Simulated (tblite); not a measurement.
**C4H12O2SSi2: geometry relaxation (part 1 of 2)**

C4H12O2SSi2, computed with GFN2-xTB geometry optimisation, gas phase (tblite 0.8.0).

It belongs to a series of runs on one base structure; here: constitutional isomer.

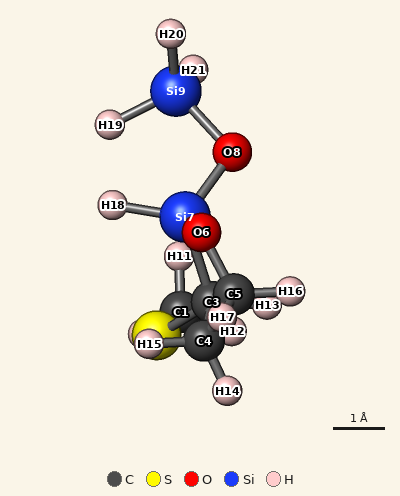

Fig. 1: The input geometry (ball-and-stick view, seen at an oblique angle; atoms are numbered from 1 in the order of the input). Bond lengths as drawn: C–C 1.51 to 1.55 Å, C–H 1.09 to 1.13 Å, C–O 1.38 Å, C–S 1.80 to 1.81 Å, C–Si 1.87 Å, H–Si 1.46 to 1.47 Å and O–Si 1.71 to 1.73 Å.

The input:
```
{"job": {"kind": "relax", "xc": "GFN2-xTB", "basis": "xTB"}, "charge": 0, "multiplicity": 1}
C     -1.790800    -2.553400     0.264300
S     -1.625700    -1.152300    -0.868600
C     -0.999700     0.340200    -0.088900
C     -1.293300     1.593800    -0.943300
C     -0.348700     2.653500    -0.432100
O      0.938800     2.164900    -0.510100
Si     0.866500     0.483800    -0.135500
O      1.598200     0.102900     1.357400
Si     2.882700    -1.001000     1.015100
H     -2.165700    -3.437700    -0.311700
H     -0.826100    -2.880700     0.700800
H     -2.507800    -2.353700     1.087800
H     -1.429300     0.559400     0.913900
H     -2.347300     1.880200    -0.900500
H     -0.975900     1.372500    -1.982600
H     -0.640700     3.017000     0.579700
H     -0.427500     3.531100    -1.133000
H      1.453400    -0.280000    -1.233000
H      2.633700    -1.501300    -0.339000
H      4.195000    -0.358600     1.046100
H      2.801300    -2.163700     1.912600
```

The first line tells a small driver script what to run in tblite; the rest is the geometry in Å.

Machine: 1 CPU thread, shared host.

Launched with:
```bash
OMP_NUM_THREADS=1 python <driver script> task.json out
```

The program's output:
```
step      E/eV     max force
  0    -806.05728    2.991
  1    -806.44700    2.050
  2    -806.62858    0.914
  3    -806.69744    0.814
  4    -806.83109    0.662
  5    -806.88980    0.770
  6    -806.99986    0.747
  7    -807.04989    0.596
  8    -807.09958    0.444
  9    -807.13744    0.482
 10    -807.17108    0.553
 11    -807.20705    0.513
 12    -807.24555    0.500
 13    -807.27782    0.394
 14    -807.30063    0.261
 15    -807.31899    0.285
 16    -807.33674    0.284
 17    -807.35041    0.234
 18    -807.35948    0.192
 19    -807.36614    0.195
 20    -807.37267    0.184
 21    -807.37946    0.153
 22    -807.38499    0.136
 23    -807.38849    0.128
 24    -807.39108    0.119
 25    -807.39394    0.121
 26    -807.39749    0.133
 27    -807.40149    0.157
 28    -807.40530    0.182
 29    -807.40845    0.168
 30    -807.41101    0.128
 31    -807.41338    0.106
 32    -807.41556    0.096
 33    -807.41746    0.085
 34    -807.41925    0.104
 35    -807.42122    0.103
 36    -807.42356    0.132
 37    -807.42605    0.126
 38    -807.42834    0.105
 39    -807.43048    0.141
 40    -807.43276    0.125
 41    -807.43515    0.129
 42    -807.43729    0.088
 43    -807.43880    0.088
 44    -807.43999    0.096
 45    -807.44130    0.111
 46    -807.44279    0.099
 47    -807.44393    0.067
 48    -807.44465    0.054
 49    -807.44522    0.068
 50    -807.44592    0.079
 51    -807.44684    0.079
 52    -807.44804    0.087
 53    -807.44959    0.099
 54    -807.45161    0.105
 55    -807.45408    0.131
 56    -807.45671    0.136
 57    -807.45877    0.113
 58    -807.46047    0.111
 59    -807.46177    0.063
 60    -807.46296    0.052
 61    -807.46361    0.064
 62    -807.46464    0.072
 63    -807.46544    0.062
 64    -807.46612    0.063
 65    -807.46667    0.063
 66    -807.46725    0.062
 67    -807.46795    0.063
 68    -807.46860    0.069
 69    -807.46928    0.063
 70    -807.47002    0.073
 71    -807.47096    0.080
 72    -807.47196    0.065
 73    -807.47292    0.060
 74    -807.47377    0.055
 75    -807.47461    0.064
 76    -807.47543    0.072
 77    -807.47624    0.061
 78    -807.47701    0.066
 79    -807.47786    0.062
 80    -807.47874    0.072
 81    -807.47960    0.066
 82    -807.48040    0.063
 83    -807.48117    0.072
 84    -807.48176    0.068
 85    -807.48258    0.060
 86    -807.48352    0.061
 87    -807.48471    0.085
 88    -807.48558    0.090
 89    -807.48649    0.077
 90    -807.48731    0.071
 91    -807.48818    0.057
 92    -807.48896    0.052
 93    -807.48954    0.052
 94    -807.48987    0.033
 95    -807.49007    0.032
 96    -807.49023    0.030
 97    -807.49037    0.020
 98    -807.49047    0.020
 99    -807.49058    0.023
100    -807.49070    0.025
101    -807.49081    0.024
102    -807.49089    0.021
103    -807.49095    0.018
104    -807.49102    0.020
105    -807.49108    0.024
106    -807.49113    0.021
107    -807.49119    0.020
108    -807.49126    0.023
109    -807.49135    0.022
110    -807.49142    0.017
111    -807.49147    0.016
112    -807.49153    0.016
113    -807.49161    0.026
114    -807.49171    0.029
115    -807.49181    0.021
116    -807.49188    0.016
117    -807.49194    0.015
118    -807.49200    0.019
119    -807.49207    0.021
120    -807.49214    0.019
121    -807.49221    0.020
122    -807.49227    0.017
123    -807.49234    0.018
124    -807.49240    0.015
125    -807.49244    0.013
126    -807.49247    0.014
127    -807.49249    0.016
128    -807.49253    0.015
129    -807.49257    0.014
130    -807.49260    0.010
131    -807.49262    0.009
```

Trajectory as extended XYZ (Å, eV, eV/Å), 23 of the 132 frames kept, from step=0 to step=131:
```
21
Properties=species:S:1:pos:R:3:forces:R:3 step=0 energy=-806.05728
C    -1.7908   -2.5534    0.2643    0.0600  -0.9810   0.9610
S    -1.6257   -1.1523   -0.8686   -0.7240  -0.5050  -1.0250
C    -0.9997    0.3402   -0.0889    0.0250   1.1960   1.0260
C    -1.2933    1.5938   -0.9433   -0.2430  -0.9890  -0.1990
C    -0.3487    2.6535   -0.4321   -0.9870   1.5330  -0.8570
O     0.9388    2.1649   -0.5101    0.4320  -2.2400   1.0300
Si    0.8665    0.4838   -0.1355    1.0610   1.5930   1.2260
O     1.5982    0.1029    1.3574    0.9150  -1.0790  -2.6350
Si    2.8827   -1.0010    1.0151   -0.5850   0.3210   0.7210
H    -2.1657   -3.4377   -0.3117    0.1940   1.0600   0.1930
H    -0.8261   -2.8807    0.7008   -0.3610   0.4720  -0.2220
H    -2.5078   -2.3537    1.0878    0.4180   0.0510  -0.5480
H    -1.4293    0.5594    0.9139    0.0200  -0.6060  -0.4710
H    -2.3473    1.8802   -0.9005    0.1590   0.0190  -0.1340
H    -0.9759    1.3725   -1.9826   -0.4750   0.1230   0.4260
H    -0.6407    3.0170    0.5797    0.3570  -0.3480  -0.3720
H    -0.4275    3.5311   -1.1330    0.2100  -0.4150   0.5890
H     1.4534   -0.2800   -1.2330   -0.3910   0.5170  -0.1560
H     2.6337   -1.5013   -0.3390    0.3990  -0.3000   0.3070
H     4.1950   -0.3586    1.0461   -0.3000   0.1590   0.1050
H     2.8013   -2.1637    1.9126   -0.1850   0.4200   0.0350
21
Properties=species:S:1:pos:R:3:forces:R:3 step=6 energy=-806.99986
C    -1.7668   -2.5240    0.2869   -0.0800  -0.0630   0.0910
S    -1.6967   -1.1480   -0.9030   -0.0490   0.0160  -0.2600
C    -1.0132    0.3313   -0.0640   -0.0900   0.3300   0.0380
C    -1.3216    1.5604   -0.9303   -0.0250  -0.0030  -0.0800
C    -0.3742    2.6595   -0.4714    0.0020   0.1910   0.1920
O     0.9285    2.1442   -0.3435    0.1120  -0.3900  -0.0520
Si    0.8651    0.5351   -0.1237    0.2470  -0.1310   0.0970
O     1.7432   -0.0050    1.1124   -0.1190   0.0620   0.1990
Si    2.9625   -1.0869    1.0198   -0.1930   0.1730   0.1290
H    -2.1641   -3.3406   -0.3223    0.1790   0.0810   0.1620
H    -0.7909   -2.7945    0.6998   -0.1850   0.2160  -0.1760
H    -2.4869   -2.3121    1.0783    0.1770   0.0940  -0.0250
H    -1.4862    0.4256    0.9154   -0.0270  -0.0640  -0.0440
H    -2.3660    1.8719   -0.9144   -0.0010   0.0230   0.1930
H    -1.0712    1.3320   -1.9671   -0.0120  -0.1250  -0.0250
H    -0.6191    2.9849    0.5327   -0.5090   0.3240   0.2600
H    -0.3460    3.5356   -1.1305   -0.0220  -0.2550  -0.0480
H     1.3551   -0.1391   -1.2956    0.0360  -0.0780  -0.5570
H     2.7603   -1.6182   -0.2955    0.2600  -0.5140  -0.4760
H     4.1545   -0.2858    1.0983    0.3390   0.0940   0.1500
H     2.7248   -2.1094    2.0172   -0.0420   0.0200   0.2320
21
Properties=species:S:1:pos:R:3:forces:R:3 step=12 energy=-807.24555
C    -1.7686   -2.4508    0.2707    0.0720  -0.0080  -0.0330
S    -1.7401   -1.1181   -0.9695    0.0070   0.0570   0.1110
C    -1.0213    0.3287   -0.0731   -0.3030  -0.3800  -0.1190
C    -1.3396    1.5676   -0.9062   -0.1160  -0.2370   0.0580
C    -0.3907    2.6521   -0.4232   -0.0350   0.0480  -0.1030
O     0.8868    2.0913   -0.2393    0.0680   0.1430   0.2240
Si    0.8746    0.4680   -0.1793   -0.3240   0.2130  -0.0080
O     1.7775   -0.0634    1.0391   -0.1620  -0.0900  -0.2490
Si    3.0091   -1.1291    1.0051    0.1010  -0.0900   0.0100
H    -2.1261   -3.3113   -0.2874   -0.0550  -0.0360   0.0930
H    -0.7739   -2.6602    0.6519    0.0940   0.1340  -0.0400
H    -2.4457   -2.2290    1.0937    0.0040   0.1100  -0.1310
H    -1.5225    0.3470    0.8995    0.2300   0.0800  -0.0570
H    -2.3786    1.8861   -0.8498   -0.0640  -0.0110   0.0950
H    -1.1272    1.2951   -1.9445    0.0390   0.2600   0.0260
H    -0.7532    3.0653    0.5307    0.1690  -0.0610  -0.1170
H    -0.2945    3.4647   -1.1463   -0.0250   0.0360  -0.0180
H     1.2900   -0.0579   -1.4737    0.0840  -0.1010   0.0070
H     2.9676   -1.8284   -0.2941    0.1180   0.0870   0.3040
H     4.1833   -0.2791    1.1803    0.0190  -0.1630  -0.0210
H     2.6841   -2.0216    2.1150    0.0790   0.0090  -0.0310
21
Properties=species:S:1:pos:R:3:forces:R:3 step=18 energy=-807.35948
C    -1.7471   -2.3967    0.2509   -0.0180   0.0290  -0.0170
S    -1.8124   -1.1209   -1.0292   -0.0390   0.1130  -0.0070
C    -1.0661    0.2798   -0.1186    0.1140   0.0520  -0.0640
C    -1.3833    1.5580   -0.8803   -0.0300   0.1000  -0.0030
C    -0.4151    2.6399   -0.4007   -0.1050   0.0510   0.0180
O     0.8328    2.0730   -0.0832   -0.0620  -0.0270  -0.1190
Si    0.8221    0.4585   -0.2557    0.0850  -0.1150  -0.0330
O     1.7728   -0.1786    0.8609    0.0260  -0.1080   0.0990
Si    3.0506   -1.1670    1.0238    0.1240  -0.0680   0.0060
H    -2.1056   -3.3040   -0.2213    0.0530  -0.0960   0.0520
H    -0.7252   -2.5080    0.5989    0.0280  -0.0430   0.0060
H    -2.4093   -2.1198    1.0653    0.0010   0.0010   0.0730
H    -1.4876    0.2967    0.8909    0.0090  -0.0470  -0.1210
H    -2.4164    1.8823   -0.7659   -0.0450   0.0000  -0.0610
H    -1.1788    1.3533   -1.9333   -0.1620   0.0980  -0.0290
H    -0.8047    3.1224    0.4989    0.0310   0.0570   0.0840
H    -0.2653    3.4028   -1.1696    0.0100   0.0000   0.0090
H     1.2417    0.0056   -1.5783    0.0300   0.0150  -0.0340
H     3.1893   -1.9851   -0.1858   -0.0320   0.0700   0.1010
H     4.2208   -0.3242    1.2412   -0.0210   0.0130  -0.0290
H     2.6777   -1.9510    2.1906    0.0030  -0.0940   0.0720
21
Properties=species:S:1:pos:R:3:forces:R:3 step=24 energy=-807.39108
C    -1.7409   -2.3821    0.2474    0.0080   0.0180   0.0200
S    -1.8482   -1.1111   -1.0440   -0.0110  -0.1120  -0.0390
C    -1.0624    0.2793   -0.1607   -0.0040   0.0400  -0.0250
C    -1.4124    1.5761   -0.8798    0.0120   0.0600  -0.0310
C    -0.4337    2.6482   -0.3923    0.0510  -0.0470   0.0060
O     0.8104    2.0573   -0.0846    0.0510  -0.0210  -0.0630
Si    0.8322    0.4408   -0.2774   -0.0160  -0.0380  -0.0600
O     1.7646   -0.2430    0.8388   -0.0490   0.0230  -0.0150
Si    3.0730   -1.1891    1.0600   -0.0710   0.0420  -0.0470
H    -2.0825   -3.3186   -0.1822   -0.0010   0.0460  -0.0380
H    -0.7119   -2.4775    0.5813    0.0280   0.0370  -0.0080
H    -2.3911   -2.0965    1.0698    0.0190  -0.0240   0.0560
H    -1.4638    0.2766    0.8539   -0.0180   0.0010   0.0200
H    -2.4511    1.8808   -0.7524    0.0160   0.0160   0.1050
H    -1.2431    1.4176   -1.9464   -0.0310  -0.0070  -0.0380
H    -0.7965    3.1484    0.5124   -0.0020  -0.0500  -0.0260
H    -0.2656    3.4009   -1.1690   -0.0200   0.0190   0.0590
H     1.2560    0.0150   -1.6109    0.0530   0.0320   0.0410
H     3.2319   -2.0071   -0.1392    0.0020  -0.0460   0.0050
H     4.2356   -0.3279    1.2464   -0.0500   0.0280   0.0350
H     2.6909   -1.9712    2.2285    0.0340  -0.0170   0.0440
21
Properties=species:S:1:pos:R:3:forces:R:3 step=30 energy=-807.41101
C    -1.7295   -2.3702    0.2592    0.0370   0.0000  -0.0380
S    -1.8666   -1.1290   -1.0596   -0.0270   0.0380   0.0550
C    -1.0698    0.2790   -0.2061    0.0190  -0.0280   0.0270
C    -1.4294    1.5934   -0.8898   -0.0020  -0.0470   0.0260
C    -0.4263    2.6406   -0.3957    0.0060   0.0060  -0.0160
O     0.8223    2.0374   -0.1345   -0.0350   0.0110   0.0110
Si    0.8270    0.4176   -0.3103    0.0580   0.0610   0.0090
O     1.7264   -0.2763    0.8326   -0.0300  -0.0480  -0.0350
Si    3.0538   -1.1944    1.0742   -0.0500   0.0110   0.0490
H    -2.0655   -3.3077   -0.1731    0.0170  -0.0030   0.0510
H    -0.6898   -2.4443    0.5680   -0.0140  -0.0040  -0.0010
H    -2.3642   -2.1001    1.1026    0.0440   0.0230  -0.0900
H    -1.4555    0.2681    0.8161   -0.0020   0.0040   0.0050
H    -2.4567    1.8992   -0.6906    0.0120   0.0350  -0.0030
H    -1.3130    1.4655   -1.9687   -0.0090  -0.0060   0.0380
H    -0.7794    3.1218    0.5227    0.0540  -0.0980   0.0630
H    -0.2720    3.4238   -1.1415    0.0110   0.0080  -0.0610
H     1.3125    0.0246   -1.6265    0.0130  -0.0460  -0.0390
H     3.2433   -2.0345   -0.1040   -0.0190  -0.0300  -0.0280
H     4.1992   -0.3123    1.2654   -0.0460   0.0520   0.0090
H     2.7242   -1.9852    2.2589   -0.0360   0.0630  -0.0320
21
Properties=species:S:1:pos:R:3:forces:R:3 step=36 energy=-807.42356
C    -1.7071   -2.3575    0.2503   -0.0080  -0.0300   0.0450
S    -1.8931   -1.1251   -1.0635    0.0590   0.0840  -0.0490
C    -1.0663    0.2767   -0.2245   -0.0650  -0.0220   0.0000
C    -1.4406    1.5999   -0.8823    0.0140  -0.0350   0.0140
C    -0.4185    2.6313   -0.3962   -0.0120   0.0190   0.0180
O     0.8327    2.0264   -0.1594    0.0450  -0.0050  -0.0630
Si    0.8345    0.4109   -0.3497   -0.1180  -0.0580   0.0160
O     1.6856   -0.3274    0.8003   -0.0210  -0.0050   0.0010
Si    3.0335   -1.1977    1.0809    0.0450  -0.0260   0.0310
H    -2.0416   -3.3084   -0.1482    0.0120  -0.0280  -0.0410
H    -0.6660   -2.4153    0.5514    0.0590   0.0060  -0.0330
H    -2.3307   -2.0786    1.0945   -0.0240   0.0230   0.0550
H    -1.4435    0.2600    0.8021    0.0810  -0.0070   0.0110
H    -2.4558    1.9220   -0.6438    0.0280  -0.0340  -0.0130
H    -1.3648    1.4872   -1.9651    0.0250  -0.0080   0.0020
H    -0.7517    3.0730    0.5474    0.0220   0.0700   0.0170
H    -0.2763    3.4262   -1.1346   -0.0070   0.0020   0.0530
H     1.3444    0.0210   -1.6565   -0.0210  -0.0230  -0.0500
H     3.2559   -2.0707   -0.0716   -0.0080   0.0320   0.0150
H     4.1454   -0.2753    1.2855   -0.0370   0.0270  -0.0390
H     2.7149   -1.9616    2.2824   -0.0690   0.0190   0.0110
21
Properties=species:S:1:pos:R:3:forces:R:3 step=42 energy=-807.43729
C    -1.6806   -2.3508    0.2461    0.0050   0.0310  -0.0420
S    -1.8972   -1.1180   -1.0707   -0.0390  -0.0580   0.0340
C    -1.0675    0.2719   -0.2303    0.0490   0.0530  -0.0120
C    -1.4421    1.6022   -0.8661   -0.0110   0.0780   0.0070
C    -0.4032    2.6215   -0.3887    0.0160  -0.0070   0.0140
O     0.8560    2.0027   -0.2343    0.0100   0.0190  -0.0020
Si    0.8234    0.3820   -0.3909    0.0680  -0.0060  -0.0540
O     1.6280   -0.3813    0.7751   -0.0260   0.0240   0.0180
Si    3.0019   -1.1943    1.0987   -0.0320   0.0210  -0.0530
H    -2.0091   -3.3097   -0.1421   -0.0100   0.0360  -0.0050
H    -0.6287   -2.3930    0.5174   -0.0280   0.0070   0.0130
H    -2.2946   -2.0593    1.0962    0.0600  -0.0640   0.0010
H    -1.3970    0.2512    0.8117   -0.0540  -0.0390  -0.0060
H    -2.4476    1.9324   -0.6085   -0.0540  -0.0170   0.0210
H    -1.3892    1.5000   -1.9518    0.0520   0.0010   0.0120
H    -0.6912    3.0400    0.5823    0.0130  -0.0200  -0.0100
H    -0.2909    3.4436   -1.1006    0.0040  -0.0100  -0.0070
H     1.3549   -0.0087   -1.6905   -0.0660  -0.0340  -0.0110
H     3.2453   -2.0786   -0.0423    0.0400   0.0220   0.0590
H     4.0626   -0.2092    1.2784    0.0080  -0.0300  -0.0090
H     2.6578   -1.9277    2.3104   -0.0050  -0.0070   0.0320
21
Properties=species:S:1:pos:R:3:forces:R:3 step=48 energy=-807.44465
C    -1.6590   -2.3386    0.2376   -0.0020  -0.0060   0.0030
S    -1.9163   -1.1113   -1.0732   -0.0350  -0.0150   0.0150
C    -1.0674    0.2736   -0.2416    0.0070  -0.0200   0.0120
C    -1.4481    1.6135   -0.8498    0.0220  -0.0090  -0.0080
C    -0.3917    2.6180   -0.3805    0.0050  -0.0060   0.0030
O     0.8692    1.9891   -0.2735   -0.0140  -0.0130  -0.0130
Si    0.8200    0.3679   -0.4321    0.0000  -0.0010  -0.0090
O     1.5883   -0.4152    0.7462    0.0200   0.0190  -0.0230
Si    2.9729   -1.1893    1.1121    0.0040   0.0250   0.0290
H    -1.9896   -3.2988   -0.1421    0.0200  -0.0150  -0.0210
H    -0.6034   -2.3651    0.4928    0.0140  -0.0320  -0.0330
H    -2.2513   -2.0622    1.1066   -0.0120  -0.0050   0.0070
H    -1.3830    0.2258    0.8035   -0.0250   0.0350   0.0200
H    -2.4547    1.9317   -0.5753    0.0370   0.0350  -0.0190
H    -1.3945    1.5190   -1.9357   -0.0380   0.0310  -0.0170
H    -0.6507    3.0198    0.6044    0.0110  -0.0040   0.0110
H    -0.2917    3.4494   -1.0828   -0.0050   0.0100   0.0030
H     1.3305   -0.0382   -1.7353   -0.0410  -0.0110   0.0220
H     3.2758   -2.0921    0.0055    0.0070  -0.0310  -0.0090
H     4.0152   -0.1841    1.2743    0.0260   0.0080   0.0200
H     2.6205   -1.8958    2.3386   -0.0010   0.0060   0.0080
21
Properties=species:S:1:pos:R:3:forces:R:3 step=54 energy=-807.45161
C    -1.6403   -2.3431    0.2296    0.0160  -0.0440  -0.0140
S    -1.9591   -1.1067   -1.0557    0.0320   0.0990  -0.0170
C    -1.0778    0.2745   -0.2441   -0.0880   0.0520  -0.0100
C    -1.4449    1.6249   -0.8432   -0.0680   0.0050  -0.0010
C    -0.3744    2.6120   -0.3744   -0.0050   0.0100  -0.0380
O     0.8837    1.9732   -0.3231    0.0110  -0.0320  -0.0060
Si    0.8073    0.3515   -0.4670   -0.0660  -0.0140   0.0490
O     1.5785   -0.4257    0.7113    0.0580  -0.0200   0.0020
Si    2.9599   -1.1754    1.1314    0.0490  -0.0450   0.0380
H    -1.9605   -3.3018   -0.1608   -0.0580  -0.0430   0.0080
H    -0.5758   -2.3681    0.4451    0.0120   0.0370   0.0070
H    -2.2111   -2.0856    1.1195    0.0330  -0.0500  -0.0130
H    -1.3923    0.2343    0.8036    0.0500   0.0370  -0.0210
H    -2.4393    1.9613   -0.5560   -0.0700   0.0250   0.0460
H    -1.4177    1.5552   -1.9322    0.0440  -0.0550   0.0070
H    -0.6028    2.9909    0.6280    0.0060  -0.0310  -0.0150
H    -0.2964    3.4602   -1.0589    0.0320   0.0250   0.0040
H     1.2711   -0.0850   -1.7733    0.0190  -0.0140  -0.0330
H     3.3040   -2.1131    0.0623   -0.0220   0.0150   0.0170
H     3.9935   -0.1590    1.2888    0.0040  -0.0010   0.0220
H     2.5856   -1.8577    2.3687    0.0090   0.0410  -0.0310
21
Properties=species:S:1:pos:R:3:forces:R:3 step=60 energy=-807.46296
C    -1.6062   -2.3546    0.2005   -0.0090   0.0170  -0.0110
S    -2.0213   -1.0806   -1.0283   -0.0020  -0.0120   0.0310
C    -1.1102    0.2922   -0.2393    0.0050   0.0000   0.0310
C    -1.4593    1.6517   -0.8285   -0.0030  -0.0050   0.0100
C    -0.3496    2.6022   -0.3737   -0.0030  -0.0060   0.0080
O     0.8953    1.9341   -0.3973   -0.0210   0.0250  -0.0360
Si    0.7715    0.3132   -0.5138    0.0000   0.0080  -0.0200
O     1.5925   -0.4557    0.6342   -0.0220  -0.0220   0.0090
Si    2.9582   -1.1617    1.1657   -0.0050   0.0010  -0.0520
H    -1.9333   -3.3126   -0.1912    0.0070   0.0420  -0.0270
H    -0.5310   -2.3552    0.3639   -0.0330   0.0020  -0.0390
H    -2.1323   -2.1369    1.1276    0.0200  -0.0110  -0.0100
H    -1.3936    0.2608    0.8155   -0.0020   0.0170   0.0370
H    -2.4384    2.0176   -0.5172    0.0030  -0.0200  -0.0180
H    -1.4418    1.5809   -1.9180   -0.0280  -0.0180   0.0190
H    -0.5275    2.9360    0.6543   -0.0190   0.0200  -0.0070
H    -0.2821    3.4807   -1.0212    0.0360  -0.0290  -0.0010
H     1.1665   -0.1540   -1.8337    0.0310  -0.0150  -0.0050
H     3.3502   -2.1505    0.1598   -0.0030   0.0280   0.0360
H     3.9617   -0.1164    1.3246    0.0270  -0.0140   0.0170
H     2.5217   -1.7744    2.4156    0.0210  -0.0080   0.0280
```

The GFN2-xTB geometry optimisation behind this (21 atoms in its input) needed 2.5 s of wall time on one thread of Arm Neoverse N1, with a peak memory of 0.18 GiB. The machine was shared with other jobs, which can slow a run.
